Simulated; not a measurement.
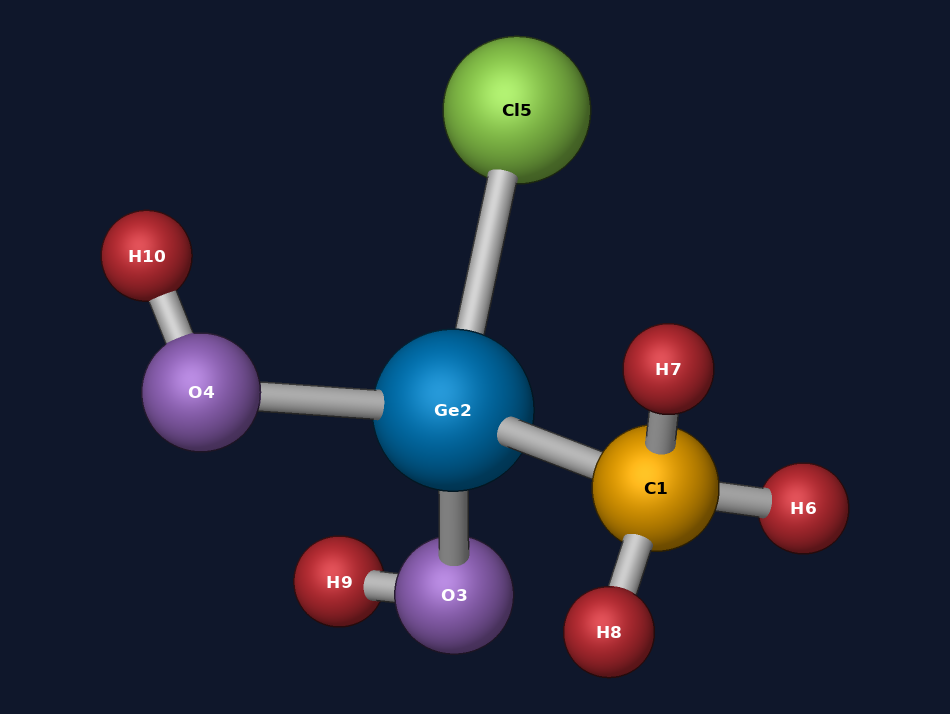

The questions are on Mulliken charges. The geometry was computed by an optimisation with PBE0-D4/def2-TZVP. No frequency run is at hand to confirm it as a minimum. Properties computed with RKS r2SCAN-D4/def2-TZVPP.

Q: Which atom carries the highest charge (most positive or least negative)?

A: Ge2 (0.79 e).

Q: And the lowest?

A: O4 (−0.44 e).

Give the Mulliken charges atom by atom.

```csv
atom,value (e)
C1,−0.26
Ge2,0.79
O3,−0.43
O4,−0.44
Cl5,−0.34
H6,0.10
H7,0.09
H8,0.10
H9,0.20
H10,0.20
```

Mulliken values depend strongly on the basis set and can even reverse the polarity of a bond.

The r2SCAN-D4/def2-TZVPP single point behind this (10 atoms in its input) took 7 s of wall time on 2 threads of AMD EPYC 7R13. The host was shared with other jobs. The program was a development build.
